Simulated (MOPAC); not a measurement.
**C2H4I2 (1,2-diiodoethane) at PM6-ORG**

What is the vertical ionisation energy of C2H4I2 (1,2-diiodoethane) at PM6-ORG? 

The calculation is run with MOPAC 23.2.5.

5 further runs of the same task are left out: 5 set aside as unsound or not needed.

### 1 The system as given

The species is C2H4I2 (8 atoms), meant as a singlet with charge 0. As SMILES, `ICCI`. The shape was relaxed beforehand at PM6-ORG. This is one conformer, not always the lowest.

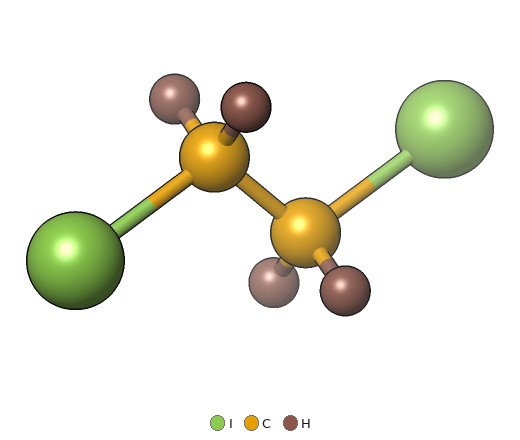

The structure, seen from a chosen angle (iodine green, carbon amber, hydrogen brown).

### 2 Vibrational wavenumbers at PM6-ORG

File c2h4i2.mop:

```
PM6-ORG CHARGE=0 THERMO(298,398,100) FORCE AUX(PRECISION=6) THREADS=1
job C2H4I2

I     -1.455157 1     1.760027 1    -1.140059 1
C      0.239876 1     0.576026 1    -0.443884 1
C     -0.240762 1    -0.560014 1     0.446594 1
I      1.454453 1    -1.743240 1     1.143665 1
H      0.746569 1     0.218448 1    -1.360410 1
H      0.899428 1     1.288499 1     0.087142 1
H     -0.747950 1    -0.202514 1     1.362879 1
H     -0.899854 1    -1.272778 1    -0.084622 1
```

Command:

```sh
$ mopac c2h4i2.mop
```

c2h4i2.out, cut to the lines that bear on the results:

```text
MOPAC v23.2.5
PM6-ORG CALCULATION RESULTS
[...]
           Empirical Formula: C2 H4 I2  =     8 atoms
      MOLECULAR POINT GROUP   :   C2h
[...]
 DIPOLE           X         Y         Z       TOTAL
 POINT-CHG.     0.000     0.000     0.001     0.001
 HYBRID         0.000    -0.000    -0.000     0.000
 SUM            0.000     0.000     0.001     0.001
          GRADIENT NORM =   0.00852
[...]
          ZERO POINT ENERGY      32.327 KCAL/MOL
[...]
 FREQUENCY            73.36         C 2 -- C 3         +21.2% (999.0%)      0.0%
[...]
 FREQUENCY           143.79         C 2 -- I 4         +20.6% (112.4%)     93.1%
[...]
 FREQUENCY          2779.41         C 2 -- H 6         +24.5% ( 50.6%)     92.6%
[...]
 FREQUENCY          2790.93         C 3 -- H 7         +24.6% ( 50.4%)     91.9%
[...]
 FREQUENCY          2879.66         C 2 -- H 6         +24.2% ( 50.1%)     97.2%
[...]
 FREQUENCY          2893.63         C 3 -- H 7         +24.2% ( 49.8%)     97.2%
[...]
   TEMP. (K)   PARTITION FUNCTION   H.O.F.    ENTHALPY  HEAT CAPACITY ENTROPY
                                   KCAL/MOL   CAL/MOLE    CAL/K/MOL  CAL/K/MOL
 298.00  VIB.     0.1484D+02                  1678.8964    10.7741    10.9947
         ROT.     0.2720D+06                   888.2803     2.9808    27.8478
         INT.     0.4038D+07                  2567.1767    13.7549    38.8425
         TRA.     0.4575D+28                  1480.4672     4.9680    42.8046
         TOT.                       16.263    4047.6439    18.7229    81.6471
 298.00  VIB.     0.1484D+02                  1678.8964    10.7741    10.9947
         ROT.     0.2720D+06                   888.2803     2.9808    27.8478
[...]
           FORCE CONSTANT IN CARTESIAN COORDINATES (Millidynes/A)
    ATOM   CHEMICAL       X               Y               Z
   NUMBER   SYMBOL  FORCE CONSTANT  FORCE CONSTANT  FORCE CONSTANT
      1       I        2.708085        0.234197        0.188646
      2       C        4.279784        7.125505        7.091498
      3       C        4.279784        7.125505        7.091498
      4       I        2.708085        0.234197        0.188646
      5       H        0.992839        1.747407        2.942579
      6       H        0.991852        1.746731        2.944243
      7       H        0.992839        1.747407        2.942579
      8       H        0.991852        1.746731        2.944243
[...]
 * JOB ENDED NORMALLY *
[...]
```

It took 0.14 s on 1 thread of Arm Neoverse N1, shared host.

### 3 The doublet cation: the energy at PM6-ORG

File run.mop:

```
PM6-ORG UHF 1SCF CHARGE=1 DISP AUX(PRECISION=6) THREADS=1
C2H4I2 charge 1

I -1.455157 1 1.760027 1 -1.140059 1
C 0.239876 1 0.576026 1 -0.443884 1
C -0.240762 1 -0.560014 1 0.446594 1
I 1.454453 1 -1.743240 1 1.143665 1
H 0.746569 1 0.218448 1 -1.360410 1
H 0.899428 1 1.288499 1 0.087142 1
H -0.747950 1 -0.202514 1 1.362879 1
H -0.899854 1 -1.272778 1 -0.084622 1
```

Command:

```sh
$ mopac run.mop
```

run.out, cut to the lines that bear on the results:

```text
MOPAC v23.2.5
PM6-ORG CALCULATION RESULTS
[...]
           Empirical Formula: C2 H4 I2  =     8 atoms
      MOLECULAR POINT GROUP   :   C2h
[...]
     SCF FIELD WAS ACHIEVED
[...]
                              SUM =        226.39604 KCAL/MOL = FINAL HEAT OF FORMATION
          TOTAL ENERGY            =       -780.73538 EV
          ELECTRONIC ENERGY       =      -2138.91133 EV
          CORE-CORE REPULSION     =       1358.17595 EV
          COSMO AREA              =        144.29 SQUARE ANGSTROMS
          COSMO VOLUME            =        138.27 CUBIC ANGSTROMS
          IONIZATION POTENTIAL    =         12.932645 EV
          ALPHA SOMO LUMO (EV)    =        -12.933 -6.386
          BETA  SOMO LUMO (EV)    =        -12.975 -8.658
          NO. OF ALPHA ELECTRONS  =         13
          NO. OF BETA  ELECTRONS  =         12
          MOLECULAR WEIGHT        =        281.8626         POINT GROUP:  C2h
[...]
              NET ATOMIC CHARGES AND DIPOLE CONTRIBUTIONS
  ATOM NO.   TYPE          CHARGE      No. of ELECS.   s-Pop       p-Pop       d-Pop
    1          I           0.628304        6.3717     1.92229     4.38981     0.05960
    2          C          -0.002185        4.0022     1.04178     2.96041
    3          C          -0.152725        4.1527     1.00356     3.14916
    4          I           0.028421        6.9716     1.90383     5.01945     0.04830
    5          H           0.129158        0.8708     0.87084
    6          H           0.129220        0.8708     0.87078
    7          H           0.120617        0.8794     0.87938
    8          H           0.119190        0.8808     0.88081
 DIPOLE           X         Y         Z       TOTAL
 POINT-CHG.    -3.944     5.527    -3.665     7.716
 HYBRID        -0.197     0.154    -0.095     0.268
 SUM           -4.141     5.681    -3.760     7.973
[...]
                    (S**2)  =    0.795767
[...]
 * JOB ENDED NORMALLY *
[...]
```

Run time: 0.06 s. Hardware: 1 thread of Arm Neoverse N1, shared host.

### 4 Summary of results

At PM6-ORG:

| quantity | value |
| --- | --- |
| run 2, PM6-ORG: heat of formation | 16.3 kcal/mol |
| run 2, PM6-ORG: lowest harmonic wavenumber | 73 cm⁻¹ |
| run 2, PM6-ORG: highest harmonic wavenumber | 2894 cm⁻¹ |
| run 2, PM6-ORG: zero-point energy | 135.3 kJ/mol |
| doublet cation: total energy | -28.69150 Eh |
| doublet cation: HOMO energy (over α and β) | -12.93 eV |
| doublet cation: LUMO energy (over α and β) | -8.66 eV |
| doublet cation: dispersion energy | -75.26 kJ/mol |
| doublet cation: heat of formation | 226.4 kcal/mol |
| doublet cation: ⟨S²⟩ | 0.796 |
| vertical ionisation energy (to the doublet cation) | 9.112 eV |

**Reading.** The vertical ionisation energy comes to 9.11 eV (879 kJ/mol). All 18 modes (run 2, PM6-ORG) are real, so the shape is a minimum at this level.
